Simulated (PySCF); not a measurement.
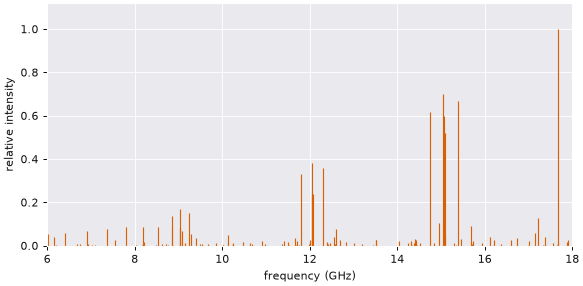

Simulated rotational absorption lines between 6 and 18 GHz at 10 K: rigid rotor with the equilibrium constants and dipole of one optimised conformer (PBE0-D3(BJ)/def2-SVP, PySCF), commonest isotopes; no centrifugal distortion, hyperfine structure, internal rotation or nuclear-spin weights; lines within 1 MHz of each other are summed.

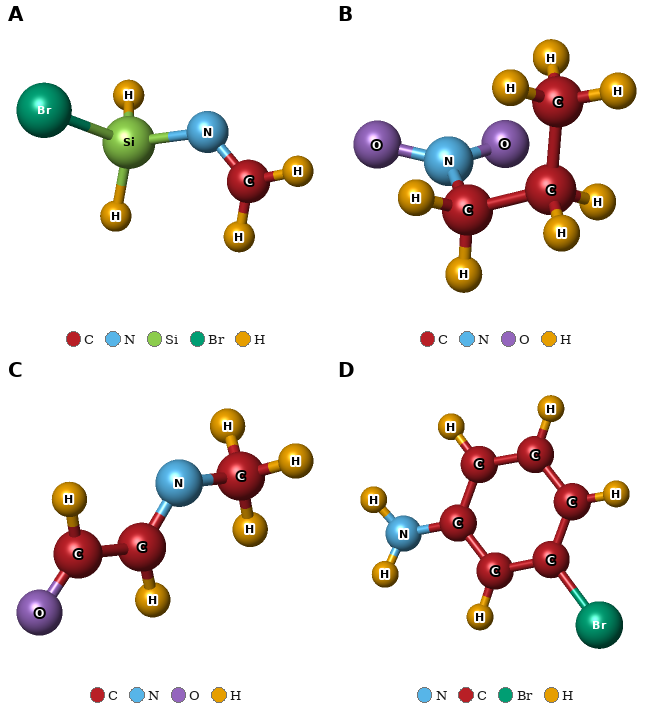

Which molecule gives this spectrum? The candidates are drawn in the second picture.

Answer. Structure A, CH₄BrNSi, SMILES C=N[SiH2]Br. Rotational constants A, B, C = 10.98, 1.571, 1.442 GHz, |μa|, |μb|, |μc| = 2.10, 0.49, 1.24 D.

Note: coarse grid, loose stop and no frequency check, small forces are noise and the end may be a saddle.

Cost: 4 timed runs behind this (PBE0-D3(BJ)/def2-SVP geometry optimisation; inputs of 8 to 14 atoms) took 32 to 96 s of wall time each, on one thread of various AMD EPYC and Intel Xeon processors. The hosts were shared, so the times are rough.
